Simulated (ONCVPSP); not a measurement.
# V: generating and testing an ONCV potential

Do these settings give a usable potential? It is generated, then checked for transferability, scattering, ghosts and hardness.

Method: ONCVPSP 4.0.1, PBEsol, scalar-relativistic.

### Step 1. Settings

Typed settings, in words:

- element: vanadium (V, Z = 23)
- type: optimised norm-conserving Vanderbilt (ONCV)
- frozen core: [Ar]
- valence charge: 5
- reference configuration: 3d3.5 4s1.5
- partial waves: 4s: rc 2.90 bohr, ncon 3, nbas 7, qcut 2.2 1/bohr, 1 projector; p scattering state at 0.24 Ha: rc 3.20 bohr, ncon 4, nbas 7, qcut 2.7 1/bohr, 2 projectors, debl 3.8 Ha; 3d: rc 1.60 bohr, ncon 4, nbas 8, qcut 9.1 1/bohr, 1 projector
- local potential: polynomial inside 1.15 bohr (lpopt 5, dvloc0 0 Ha)
- core correction: Teter function, fcfact 2.5, rcfact 1.5

An earlier all-electron run gives the scale for the radii.

All-electron outer shells of the reference configuration (PBEsol, scalar-relativistic, ld1.x):

```csv
shell,level (eV),outermost node (bohr),outermost maximum (bohr)
3p,-41.98,0.35,0.85
4s,-4.25,1.18,2.83
3d,-3.62,–,0.91
4p,-1.20,1.31,3.82
```

### Step 2. The generation run

Contents of V.dat:

```
# ATOM AND REFERENCE CONFIGURATION
# atsym  z   nc   nv     iexc    psfile
  V 23.00    5    2  -116133      upf
#
#   n    l    f
    1    0    2.00
    2    0    2.00
    2    1    6.00
    3    0    2.00
    3    1    6.00
    3    2    3.50
    4    0    1.50
#
# PSEUDOPOTENTIAL AND OPTIMIZATION
# lmax
    2
#
#   l,   rc,      ep,       ncon, nbas, qcut
    0    2.90    0.00    3    7    2.20
    1    3.20    0.24    4    7    2.70
    2    1.60    0.00    4    8    9.10
#
# LOCAL POTENTIAL
# lloc, lpopt,  rc(5),   dvloc0
    4    5    1.15    0.00
#
# VANDERBILT-KLEINMAN-BYLANDER PROJECTORs
# l, nproj, debl
    0    1    3.10
    1    2    3.80
    2    1    1.80
#
# MODEL CORE CHARGE
# icmod, fcfact, rcfact
    3    2.50    1.50
#
# LOG DERIVATIVE ANALYSIS
# epsh1, epsh2, depsh
   -2.00    5.00    0.02
#
# OUTPUT GRID
# rlmax, drl
    6.00    0.01
#
# TEST CONFIGURATIONS
# ncnf
    4
# nvcnf
#   n    l    f
    2
    3    2    3.00
    4    0    2.00
#
    2
    3    2    3.00
    4    0    1.00
#
    2
    3    2    3.00
    4    0    0.00
#
    3
    3    2    2.00
    4    0    2.00
    4    1    1.00
#
```

On the command line:

```
$ oncvpsp.x < V.dat > V.out
```

Output in V.out (without the consistency checks and plot data):

```text
ONCVPSP  (Optimized Norm-Conservinng Vanderbilt PSeudopotential)
scalar-relativistic version 4.0.1

#   n    l    f        energy (Ha)
    1    0    2.00    -1.9684252E+02
    2    0    2.00    -2.2032642E+01
    2    1    6.00    -1.8391929E+01
    3    0    2.00    -2.4983837E+00
    3    1    6.00    -1.5427811E+00
    3    2    3.50    -1.3319776E-01
    4    0    1.50    -1.5635082E-01

Reference configufation results
  iterations    32
  all-electron total energy (Ha)   -9.47983257D+02

Begin loop to  construct optimized pseudo wave functions
and semi-local pseudopoentials for all angular momenta

Calculating optimized projector #   1

 for l=   0

    Fraction of norm inside rc  0.382261
    Optimizing pswf for qcut=   2.21 a_B^-1,  ecut=   2.43 Ha
    Residual kinetic energy error=  6.67D-04 Ha

    Energy error per electron        Cutoff
         Ha          eV             Ha
         0.01000     0.27211        1.16
         0.00100     0.02721        2.36
         0.00010     0.00272       12.56
         0.00001     0.00027       22.29

WARNING wellstate: moderately localized bound state found for n= 4 l=  1
WARNING scattering state with energy  0.05000000
WARNING will be used for the first projector

   Wellstate for l =  1  n =  5
     eigenvalue =   0.0500
     asymptotic potential =   0.5500
     half-point radius = 26.2455

   Wellstate for l =  1  n =  8
     eigenvalue =   3.8500
     asymptotic potential =   4.3500
     half-point radius =  5.4327

Calculating optimized projector #   1

 for l=   1

    Fraction of norm inside rc  0.075052
    Optimizing pswf for qcut=   2.70 a_B^-1,  ecut=   3.64 Ha
    Residual kinetic energy error=  1.62D-05 Ha

    Energy error per electron        Cutoff
         Ha          eV             Ha
         0.01000     0.27211        0.38
         0.00100     0.02721        0.87
         0.00010     0.00272        2.57
         0.00001     0.00027        4.30

Calculating optimized projector #   2

 for l=   1

    Fraction of norm inside rc  0.167202
    Optimizing pswf for qcut=   2.70 a_B^-1,  ecut=   3.64 Ha
    Residual kinetic energy error=  2.60D-01 Ha

    Energy error per electron        Cutoff
         Ha          eV             Ha
         0.01000     0.27211        9.36
         0.00100     0.02721       18.39
         0.00010     0.00272       21.40
         0.00001     0.00027       28.05

Calculating optimized projector #   1

 for l=   2

    Fraction of norm inside rc  0.633419
    Optimizing pswf for qcut=   9.10 a_B^-1,  ecut=  41.41 Ha
    Residual kinetic energy error=  1.35D-05 Ha

    Energy error per electron        Cutoff
         Ha          eV             Ha
         0.01000     0.27211       27.61
         0.00100     0.02721       33.21
         0.00010     0.00272       37.64
         0.00001     0.00027       45.60

Construct Vanderbilt / Kleinmman-Bylander projectors

B matrix Hermiticity error, ll=   1
   1   2    1.3952E-05

  Orthonormal projector coefficients  5.3022E+00  6.2739E-01

Model core correction analysis
  based on d2Exc/dn_idn_j

d2excae - all-electron derivatives

   -2.214322D-02   -1.025736D-02
   -1.025247D-02   -3.210133D-02

d2excps - pseudofunction derivatives with no core correction

   -5.237351D-02   -1.252239D-02
   -1.251827D-02   -3.196727D-02

rms 2nd derivative error    1.519994E-02

rmatch, rhocmatch    1.7260    0.4821

Teter function model core charge with specified parameters

d2excps - pseudofunction derivatives with core correction

   -4.306291D-02   -1.066834D-02
   -1.066351D-02   -3.082301D-02

rms 2nd derivative error    1.048338E-02

Pseudoatom total energy   -6.029220

Diagnostic tests using Vanderbilt-Kleinman-Bylander pseudopotentials
  1 or more projectors used as specified by nproj input data

   l    rcore       rmatch      e in        delta e   norm test  slope test

   0   2.9044114   2.9925956  -0.1563508   0.0000221   1.0000316   1.0012741

   1   3.2153170   3.3129410   0.0500000   0.0000003   1.0000045   1.0000045
   1   3.2153170   3.3129410   3.8500000   0.0000142   0.9999765   0.9999765

   2   1.6064161   1.6551903  -0.1331978  -0.0000005   1.0000003   1.0000015

 Testing for bound ghosts
   n   l    E NL Schr. Eq   E Basis Diag.   E Cutoff

       0                       -3.222755     14.82  WARNING - GHOST(-)
   1   0       -0.156329       -0.154564     14.82

   2   1       -0.044070       -0.037082     21.38

   3   2       -0.133198       -0.125411     99.92

 Testing for highly-localized positive-energy ghosts
       l    <radius>/rc     E Basis Diag.   E Cutoff

       1        0.320325        3.410043     21.38  WARNING - GHOST(+)

Test configuration 0

   n   l     f        eae           eps        diff
   1   0  2.0000 -196.84252457
   2   0  2.0000  -22.03264243
   2   1  6.0000  -18.39192939
   3   0  2.0000   -2.49838370
   3   1  6.0000   -1.54278110
   3   2  3.5000   -0.13319776   -0.13319830   -5.41D-07
   4   0  1.5000   -0.15635082   -0.15632872    2.21D-05

    Total energies and differences
      AE_ref= -9.47983257D+02  AE_tst= -9.47983257D+02  dif=  0.00D+00
      PS_ref= -6.02922047D+00  PS_tst= -6.02922047D+00  dif=  2.13D-14
      PSP excitation error= -2.13D-14

Test configuration 1

   n   l     f        eae           eps        diff
   1   0  2.0000 -196.91688248
   2   0  2.0000  -22.11901744
   2   1  6.0000  -18.47718504
   3   0  2.0000   -2.57372609
   3   1  6.0000   -1.61501952
   3   2  3.0000   -0.19050676   -0.19283902   -2.33D-03
   4   0  2.0000   -0.17331107   -0.17275845    5.53D-04

    Total energies and differences
      AE_ref= -9.47983257D+02  AE_tst= -9.47985168D+02  dif= -1.91D-03
      PS_ref= -6.02922047D+00  PS_tst= -6.03048434D+00  dif= -1.26D-03
      PSP excitation error= -6.47D-04

Test configuration 2

   n   l     f        eae           eps        diff
   1   0  2.0000 -197.19962580
   2   0  2.0000  -22.39561771
   2   1  6.0000  -18.75431344
   3   0  2.0000   -2.85330077
   3   1  6.0000   -1.89493952
   3   2  3.0000   -0.46505150   -0.46767228   -2.62D-03
   4   0  1.0000   -0.40066232   -0.40157700   -9.15D-04

    Total energies and differences
      AE_ref= -9.47983257D+02  AE_tst= -9.47700359D+02  dif=  2.83D-01
      PS_ref= -6.02922047D+00  PS_tst= -5.74576567D+00  dif=  2.83D-01
      PSP excitation error= -5.57D-04

Test configuration 3

   n   l     f        eae           eps        diff
   1   0  2.0000 -197.53293121
   2   0  2.0000  -22.71999744
   2   1  6.0000  -19.07944930
   3   0  2.0000   -3.17992464
   3   1  6.0000   -2.22132154
   3   2  3.0000   -0.78157899   -0.79036987   -8.79D-03

    Total energies and differences
      AE_ref= -9.47983257D+02  AE_tst= -9.47178390D+02  dif=  8.05D-01
      PS_ref= -6.02922047D+00  PS_tst= -5.21931543D+00  dif=  8.10D-01
      PSP excitation error= -5.04D-03

Test configuration 4

   n   l     f        eae           eps        diff
   1   0  2.0000 -197.16753045
   2   0  2.0000  -22.40077771
   2   1  6.0000  -18.75607350
   3   0  2.0000   -2.81672407
   3   1  6.0000   -1.84944952
   3   2  2.0000   -0.39066261   -0.40502266   -1.44D-02
   4   0  2.0000   -0.24123577   -0.24237343   -1.14D-03
   4   1  1.0000   -0.09507639   -0.09208232    2.99D-03

    Total energies and differences
      AE_ref= -9.47983257D+02  AE_tst= -9.47771918D+02  dif=  2.11D-01
      PS_ref= -6.02922047D+00  PS_tst= -5.80755490D+00  dif=  2.22D-01
      PSP excitation error= -1.03D-02
```

Run time: 3.3 s. Hardware: 1 thread, shared host.

The projector energies used in the p channel were 0.050, 3.850 Ha; the program set a typed value aside.

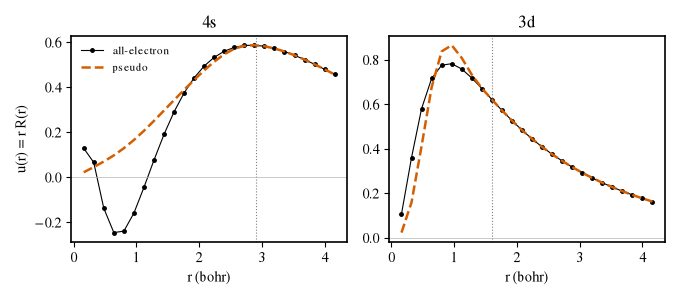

Bound waves of the atom and their pseudo partners (4s, 3d), with the matching radii dotted. The curves join 26 sampled radii, too few to resolve the innermost nodes.

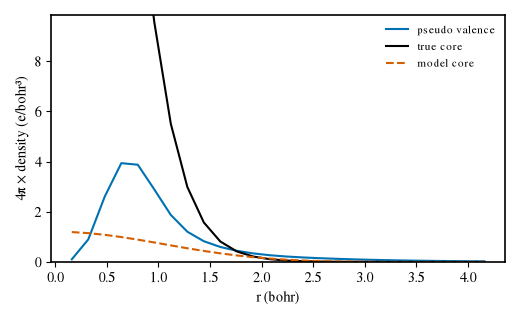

Valence density, true core and model core. The true core is left out near the nucleus, where the program caps it.

### Step 3. Transferability, from the output's test configurations

The tests as a table, with energies relative to 3d3.5 4s1.5.

| valence configuration | charge | ΔE all-electron (eV) | error AE − PS (meV) |
| --- | --- | --- | --- |
| 3d3 4s2 | 0 | -0.052 | -18 |
| 3d3 4s1 | +1 | 7.698 | -15 |
| 3d3 4s0 | +2 | 21.901 | -137 |
| 3d2 4s2 4p1 | 0 | 5.752 | -280 |

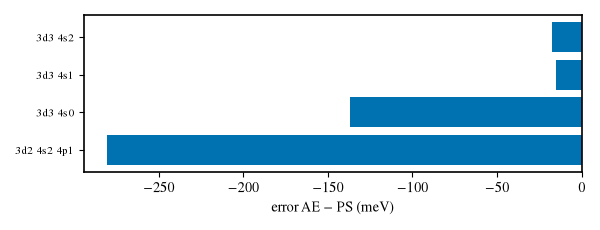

Error of the potential in each test configuration.

### Step 4. Scattering by logarithmic derivatives

Taken from the files of the generation run. The phase is arctan(r·R′/R) of the radial function R, unwrapped, with energies in Ha. A pole is an energy at which the radial function vanishes at the test radius. The pseudo phase is shifted by a multiple of π to meet the all-electron one at the reference energy. Levels narrower than the energy grid can be missing from the poles. n/a: a narrow level or a reset projector energy made the automatic matching unsafe. The last column is the largest difference on the grid between −0.5 and +0.5 Ha.

| channel | radius (bohr) | reference (Ha) | poles AE | poles PS | window around the reference with phases within 0.05 rad (Ha) | largest difference near zero (rad) |
| --- | --- | --- | --- | --- | --- | --- |
| s | 2.94 | -0.16 | 0.63, 3.87 | 0.54, 2.17 | below 0.7 | 0.017 |
| p | 3.25 | 0.05 | 0.71, 3.27 | 0.68, 3.06, 3.48 | n/a | n/a |
| d | 1.63 | -0.13 | 0.61 | 0.64 | below 1.5 | 0.005 |

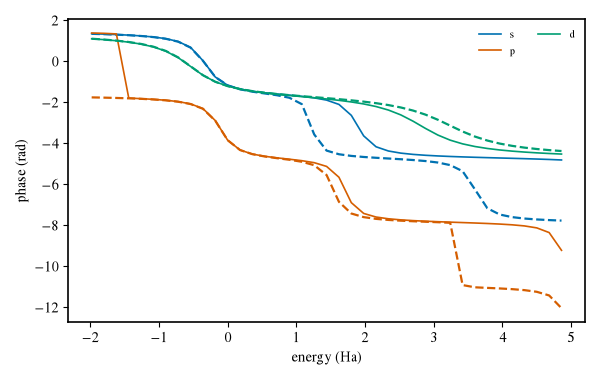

Phases by channel: all-electron solid, pseudo dashed.

### Step 5. Plane-wave cutoff and ghosts

From the same output: the cutoffs (Ha) at which the residual kinetic energy of the hardest occupied pseudo-wave falls to 1 and 0.1 mHa per electron are 33 Ha and 38 Ha.

The program's own ghost test: GHOST(-) flagged for s at -87.7 eV; GHOST(+) flagged for p at 92.8 eV.

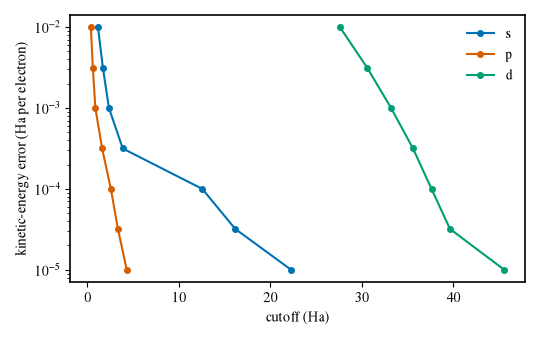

Convergence profile of the first projector's wave in each channel.

### Step 6. Summary of results

| quantity | value |
| --- | --- |
| cutoffs for 1 and 0.1 mHa per electron, occupied waves | 33 Ha and 38 Ha |
| bound ghosts | s at -87.70 eV |
| GHOST(+) flags | p at 93 eV |
| largest test error (AE − PS) | -280 meV, for 3d2 4s2 4p1 |
| largest phase difference near zero energy, channels read | 0.017 rad |
| rms error of d²Exc/dn², without and with the model core | 15.20 and 10.48 mHa |
| projector energies reset by the program | p: 0.050, 3.850 Ha |

In words: A bound ghost (s) makes it unfit for use: electrons can fall into a state that the atom doesn't have. By total energies transferability is poor: the largest error is 280 meV on 5.8 eV, for 3d2 4s2 4p1. It counts as of middling hardness, with 33 Ha needed at the looser tolerance. At the looser tolerance the 3d wave is the slowest; 4s needs 2 Ha. Near zero energy the phases of the channels with partial waves that could be evaluated agree within 0.017 rad. The program also flags highly localised states, GHOST(+) (p). All of this concerns the isolated atom, not yet a solid.
